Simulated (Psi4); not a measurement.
**Frequency calculation of SiH3 (charge +1)**

- system: SiH3, charge +1
- method: TPSS/aug-cc-pVDZ, RKS, dispersion D3(BJ) (Psi4 1.11)

The geometry was optimised with TPSS/aug-cc-pVDZ.

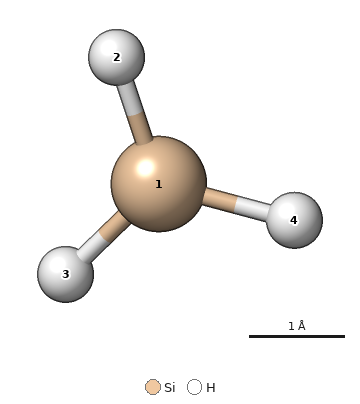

Fig. 1: The structure (ball-and-stick view, seen at a tilt; atoms are numbered from 1 in the order of the input).

## Key numbers

```json
{"quantity": "outcome", "value": "converged"}
{"quantity": "total energy", "value": "−290.957597 hartree"}
{"quantity": "dispersion energy", "value": "−0.001741 hartree"}
{"quantity": "basis functions", "value": "54"}
{"quantity": "HOMO", "value": "−16.57 eV"}
{"quantity": "LUMO", "value": "−11.04 eV"}
{"quantity": "hardware", "value": "1 thread of Intel Xeon @ 2.50GHz (Skylake/Cascade Lake), 96 GiB of memory available, shared host"}
{"quantity": "wall time", "value": "3 min"}
{"quantity": "peak memory", "value": "0.97 GiB"}
```

## Input (run.py)
```python
import numpy as np
from ase.calculators.psi4 import Psi4
from ase.io import read
from ase.vibrations import Vibrations

a = read('h3si.xyz')
calc = Psi4(atoms=a, method='tpss-d3bj2b', basis='aug-cc-pVDZ', memory='1600MB', num_threads=1, charge=1, multiplicity=1, label='calc', reference='rks')
a.calc = calc

vib = Vibrations(a, delta=0.02)
vib.run()
vib.summary()
```

## File h3si.xyz
```
4
H3Si
Si    -0.028619     0.048680     0.045898
H      0.695266     0.754487     1.128223
H     -0.129305    -1.428799     0.063494
H     -0.651523     0.820472    -1.054084
```

Launched with:
```bash
python run.py
```

## The program's output
```
gradient() will perform analytic gradient computation.

   => Loading Basis Set <=

    Name: AUG-CC-PVDZ
    Role: ORBITAL
    Keyword: BASIS

   => TPSS-D3(BJ): Empirical Dispersion <=

        s6 =       1.000000
        s8 =       1.943500
        a1 =       0.453500
        a2 =       4.475200

         ---------------------------------------------------------
                                   SCF
                              RKS Reference
                        1 Threads,   1525 MiB Core
         ---------------------------------------------------------

  ==> Geometry <==

    Molecular point group: c1
    Full point group: C1

    Geometry (in Angstrom), charge = 1, multiplicity = 1:

       Center              X                  Y                   Z               Mass
    ------------   -----------------  -----------------  -----------------  -----------------
         SI          -0.000009590469    -0.000003901208    -0.000648218160    27.976926534650
         H            0.723875409531     0.705803098792     1.081676781840     1.007825032230
         H           -0.100695590469    -1.477482901208     0.016947781840     1.007825032230
         H           -0.622913590469     0.771788098792    -1.080630218160     1.007825032230

  Running in c1 symmetry.

  Rotational constants: A =      5.15688  B =      5.07877  C =      2.55879 [cm^-1]
  Rotational constants: A = 154599.33424  B = 152257.57946  C =  76710.51058 [MHz]
  Nuclear repulsion =   15.677824184316838

  Charge       = 1
  Multiplicity = 1
  Electrons    = 16
  Nalpha       = 8
  Nbeta        = 8

  ==> Algorithm <==

  SCF Algorithm Type is DF.
  DIIS enabled.
  MOM disabled.
  Fractional occupation disabled.
  Guess Type is SAD.
  Energy threshold   = 1.00e-08
  Density threshold  = 1.00e-08
  Integral threshold = 1.00e-12

  ==> Primary Basis <==

  Basis Set: AUG-CC-PVDZ
    Blend: AUG-CC-PVDZ
    Number of shells: 26
    Number of basis functions: 54
    Number of Cartesian functions: 56
    Spherical Harmonics?: true
    Max angular momentum: 2

  ==> DFT Potential <==

   => LibXC <=

    Version 7.1.2

   => Composite Functional: TPSS-D3BJ2B <=

    TPSS Meta-GGA XC Functional

    Deriv               =              1
    GGA                 =           TRUE
    Meta                =           TRUE

    Exchange Hybrid     =          FALSE
    MP2 Hybrid          =          FALSE

   => Exchange Functionals <=

    1.0000   XC_MGGA_X_TPSS

   => Correlation Functionals <=

    1.0000   XC_MGGA_C_TPSS

   => LibXC Density Thresholds  <==

    XC_MGGA_C_TPSS:  1.00E-15
    XC_MGGA_X_TPSS:  1.00E-15

   => Molecular Quadrature <=

    Radial Scheme          =       TREUTLER
    Pruning Scheme         =           NONE
    Nuclear Scheme         =       TREUTLER

    Blocking Scheme        =         OCTREE
    BS radius alpha        =              1
    Pruning alpha          =              1
    Radial Points          =             75
    Spherical Points       =            302
    Total Points           =          88550
    Total Blocks           =            714
    Max Points             =            256
    Max Functions          =             54
    Weights Tolerance      =       1.00E-15

   => Loading Basis Set <=

    Name: (AUG-CC-PVDZ AUX)
    Role: JKFIT
    Keyword: DF_BASIS_SCF

  ==> Integral Setup <==

  DFHelper Memory: AOs need 0.006 GiB; user supplied 0.770 GiB.
  SCF_SUBTYPE=INCORE selected. In-core MEM_DF algorithm will be used.
  Using in-core AOs.

  ==> MemDFJK: Density-Fitted J/K Matrices <==

    J tasked:                   Yes
    K tasked:                    No
    wK tasked:                   No
    Memory [MiB]:               788
    Algorithm:                 Core
    Schwarz Cutoff:           1E-12
    Mask sparsity (%):       0.0000
    Fitting Condition:        1E-10

   => Auxiliary Basis Set <=

  Basis Set: (AUG-CC-PVDZ AUX)
    Blend: AUG-CC-PVDZ-JKFIT
    Number of shells: 76
    Number of basis functions: 224
    Number of Cartesian functions: 255
    Spherical Harmonics?: true
    Max angular momentum: 3

  Cached 100.0% of DFT collocation blocks in 0.347 [GiB].

  Minimum eigenvalue in the overlap matrix is 7.6781385542E-04.
  Reciprocal condition number of the overlap matrix is 1.1935221352E-04.
    Using symmetric orthogonalization.

  ==> Pre-Iterations <==

  SCF Guess: Superposition of Atomic Densities via on-the-fly atomic UHF (no occupation information).

   -------------------------
    Irrep   Nso     Nmo
   -------------------------
     A         54      54
   -------------------------
    Total      54      54
   -------------------------

  ==> Iterations <==

                           Total Energy        Delta E     RMS |[F,P]|

   @DF-RKS iter SAD:  -290.90038031456703   -2.90900e+02   0.00000e+00
   @DF-RKS iter   1:  -290.95107006615490   -5.06898e-02   1.77182e-03 DIIS/ADIIS
   @DF-RKS iter   2:  -290.95707838939023   -6.00832e-03   3.94374e-04 DIIS/ADIIS
   @DF-RKS iter   3:  -290.95748654693085   -4.08158e-04   1.16935e-04 DIIS/ADIIS
   @DF-RKS iter   4:  -290.95751493775396   -2.83908e-05   7.25790e-06 DIIS
   @DF-RKS iter   5:  -290.95751504731561   -1.09562e-07   4.88898e-07 DIIS
   @DF-RKS iter   6:  -290.95751504791315   -5.97538e-10   1.42396e-07 DIIS
   @DF-RKS iter   7:  -290.95751504797710   -6.39488e-11   1.76943e-08 DIIS
   @DF-RKS iter   8:  -290.95751504797795   -8.52651e-13   1.19510e-09 DIIS
  Energy and wave function converged.

  ==> Post-Iterations <==

   Electrons on quadrature grid:
      Ntotal   =   16.0000016526 ; deviation = 1.653e-06

    Orbital Energies [Eh]
    ---------------------

    Doubly Occupied:

       1A    -66.048803     2A     -5.464396     3A     -3.849544
       4A     -3.834666     5A     -3.834640     6A     -0.778926
       7A     -0.610522     8A     -0.608735

    Virtual:

       9A     -0.405990    10A     -0.246270    11A     -0.208624
      12A     -0.207043    13A     -0.156443    14A     -0.119819
      15A     -0.119601    16A     -0.116130    17A     -0.115971
      18A     -0.099714    19A     -0.044599    20A     -0.040098
      21A     -0.039850    22A      0.028775    23A      0.059741
      24A      0.061023    25A      0.086734    26A      0.090336
      27A      0.090653    28A      0.114020    29A      0.133687
      30A      0.134128    31A      0.143444    32A      0.152812
      33A      0.212918    34A      0.214207    35A      0.264033
      36A      0.265172    37A      0.336107    38A      0.359593
      39A      0.362286    40A      0.494952    41A      0.529464
      42A      0.531891    43A      0.721998    44A      0.808691
      45A      0.814168    46A      1.304099    47A      1.372419
      48A      1.457342    49A      1.458633    50A      1.543988
      51A      1.546376    52A      1.552317    53A      1.817638
      54A      1.822424

    Final Occupation by Irrep:
              A
    DOCC [     8 ]
    NA   [     8 ]
    NB   [     8 ]

  @DF-RKS Final Energy:  -290.95751504797795

   => Energetics <=

    Nuclear Repulsion Energy =             15.6778241843168384
    One-Electron Energy =                -428.3858803269013151
    Two-Electron Energy =                 143.4925757406840603
    DFT Exchange-Correlation Energy =     -21.7402929266204445
    Empirical Dispersion Energy =          -0.0017417194570971
    VV10 Nonlocal Energy =                  0.0000000000000000
    Total Energy =                       -290.9575150479779495

Computation Completed

Properties will be evaluated at   0.000000,   0.000000,   0.000000 [a0]

Properties computed using the SCF density matrix

 Multipole Moments:

 ------------------------------------------------------------------------------------
     Multipole            Electronic (a.u.)      Nuclear  (a.u.)        Total (a.u.)
 ------------------------------------------------------------------------------------

 L = 1.  Multiply by 2.5417464519 to convert [e a0] to [Debye]
 Dipole X            :          0.0012718            0.0002494            0.0015211
 Dipole Y            :         -0.0031599            0.0001014           -0.0030585
 Dipole Z            :         -0.0191483            0.0168550           -0.0022932
 Magnitude           :                                                    0.0041142

 ------------------------------------------------------------------------------------

	total time  =          6 seconds =       0.10 minutes

         ------------------------------------------------------------
                                   SCF GRAD
         ------------------------------------------------------------

  ==> Geometry <==

    Molecular point group: c1
    Full point group: C1

    Geometry (in Angstrom), charge = 1, multiplicity = 1:

       Center              X                  Y                   Z               Mass
    ------------   -----------------  -----------------  -----------------  -----------------
         SI          -0.000009590469    -0.000003901208    -0.000648218160    27.976926534650
         H            0.723875409531     0.705803098792     1.081676781840     1.007825032230
         H           -0.100695590469    -1.477482901208     0.016947781840     1.007825032230
         H           -0.622913590469     0.771788098792    -1.080630218160     1.007825032230

  Nuclear repulsion =   15.677824184316838

  ==> Basis Set <==

  Basis Set: AUG-CC-PVDZ
    Blend: AUG-CC-PVDZ
    Number of shells: 26
    Number of basis functions: 54
    Number of Cartesian functions: 56
    Spherical Harmonics?: true
    Max angular momentum: 2

  ==> DFJKGrad: Density-Fitted SCF Gradients <==

    Gradient:                    1
    J tasked:                  Yes
    K tasked:                   No
    wK tasked:                  No
    Integrals threads:           1
    Memory [MiB]:             1144
    Schwarz Cutoff:          1E-12
    Fitting Condition:       1E-10

   => Auxiliary Basis Set <=

  Basis Set: (AUG-CC-PVDZ AUX)
    Blend: AUG-CC-PVDZ-JKFIT
    Number of shells: 76
    Number of basis functions: 224
    Number of Cartesian functions: 255
    Spherical Harmonics?: true
    Max angular momentum: 3

  ==> DFT Potential <==

   => LibXC <=

    Version 7.1.2

   => Composite Functional: TPSS-D3BJ2B <=

    TPSS Meta-GGA XC Functional

    Deriv               =              1
    GGA                 =           TRUE
    Meta                =           TRUE

    Exchange Hybrid     =          FALSE
    MP2 Hybrid          =          FALSE

   => Exchange Functionals <=

    1.0000   XC_MGGA_X_TPSS

   => Correlation Functionals <=

    1.0000   XC_MGGA_C_TPSS

   => LibXC Density Thresholds  <==

    XC_MGGA_C_TPSS:  1.00E-15
    XC_MGGA_X_TPSS:  1.00E-15

   => Molecular Quadrature <=

    Radial Scheme          =       TREUTLER
    Pruning Scheme         =           NONE
    Nuclear Scheme         =       TREUTLER

    Blocking Scheme        =         OCTREE
    BS radius alpha        =              1
    Pruning alpha          =              1
    Radial Points          =             75
    Spherical Points       =            302
    Total Points           =          88550
    Total Blocks           =            714
    Max Points             =            256
    Max Functions          =             54
    Weights Tolerance      =       1.00E-15

  -Total Gradient:
     Atom            X                  Y                   Z
    ------   -----------------  -----------------  -----------------
       1       -0.002152426647     0.002505530747    -0.004605896449
       2       -0.000159931992     0.000191733849     0.000019779267
       3       -0.000059891338    -0.000025516591     0.000204072706
       4        0.002372656984    -0.002673244607     0.004382597061

	total time  =          1 seconds =       0.02 minutes
```

## Standard output
```
---------------------
  #    meV     cm^-1
---------------------
  0    3.9i     31.8i
  1    2.1i     17.0i
  2    0.5i      4.4i
  3    0.5i      4.1i
  4    0.7       5.5
  5    1.9      15.7
  6  103.6     835.8
  7  114.8     926.1
  8  114.8     926.3
  9  279.3    2252.8
 10  289.3    2333.7
 11  289.5    2334.8
---------------------
Zero-point energy: 0.597 eV
```

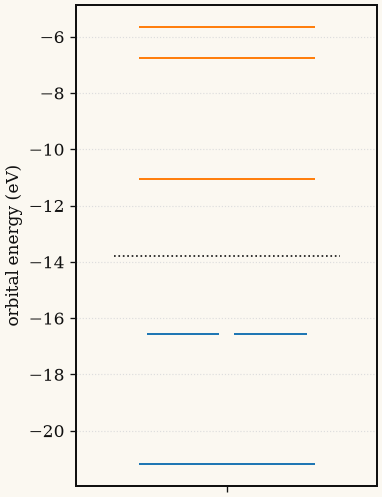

Fig. 2: Orbital energies near the frontier; the dotted line parts filled from empty levels, and levels within 0.02 eV of each other stand side by side. Highest filled −16.57 eV, lowest empty −11.04 eV, 5.53 eV apart.
